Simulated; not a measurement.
RaCl₃ (slab)

Input

```
crystal:
  lattice:
    - [5.2408764448, 0.0, 0.0]
    - [-2.6204382224, 4.5387321393, 0.0]
    - [0.0, 0.0, 25.6978942457]
  atoms:
    - { symbol: Cl, position: [0.6666666667, 0.3333333333, 0.291852707] }
    - { symbol: Cl, position: [0.0, 0.0, 0.3751116242] }
    - { symbol: Ra, position: [0.6666666667, 0.3333333333, 0.4167410828] }
    - { symbol: Cl, position: [0.3333333333, 0.6666666667, 0.4583705414] }
    - { symbol: Cl, position: [0.6666666667, 0.3333333333, 0.5416294586] }
    - { symbol: Ra, position: [0.3333333333, 0.6666666667, 0.5832589172] }
    - { symbol: Cl, position: [0.0, 0.0, 0.6248883758] }
    - { symbol: Cl, position: [0.3333333333, 0.6666666667, 0.708147293] }
basis:
  ecutwfc: 600
  ecutrho_ratio: 5
kpoints:
  mp_grid: { grid: [6, 6, 1] }
hamiltonian:
  xc: pbesol
scf:
  occupations: { method: gaussian, width: 0.05 }
output:
  forces: true
  eigenvalues: true
  write_density: true
  write_potential: true
  elf: true
  volumetric_format: npy
efield:
  axis: 3
  dipole_correction: true
  ramp_width: 0.04
```

Run with:

```sh
dft run input.yaml --threads 2 --pin off --max-ram 5632MiB --backend cpu --events-out ev --progress --plain --runs-dir out
```

Built by placing these elements on a known structure type; not relaxed (largest force 0.4 eV/Å).

Method: DFT PBEsol, scalar-relativistic, plane waves, PAW.

### What will maps of the electron localisation function show?

Ra–Cl (3.21 Å): the ELF is about 0.10 at the midpoint (no localised pair shows between them).

### Metal or insulator at this level of theory?

It is gapless in this calculation (a metal or semimetal).

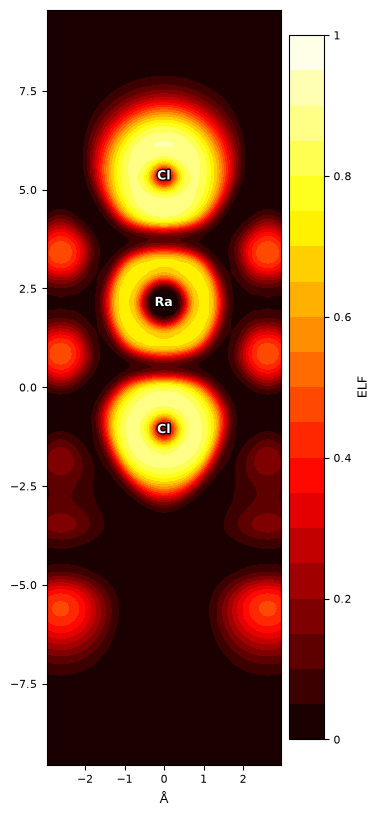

Computed electron localisation function on the (010) plane of the calculation cell, a cut from vacuum to vacuum. 

In a PAW calculation such maps are meaningful between the atoms, not at the nuclei.

The PBEsol single point behind this (8 atoms in its input) needed 33 s (wall time) on 2 threads of Arm Neoverse V1, with a peak memory of 2 GiB. The host was shared with other jobs. The program was a development build.
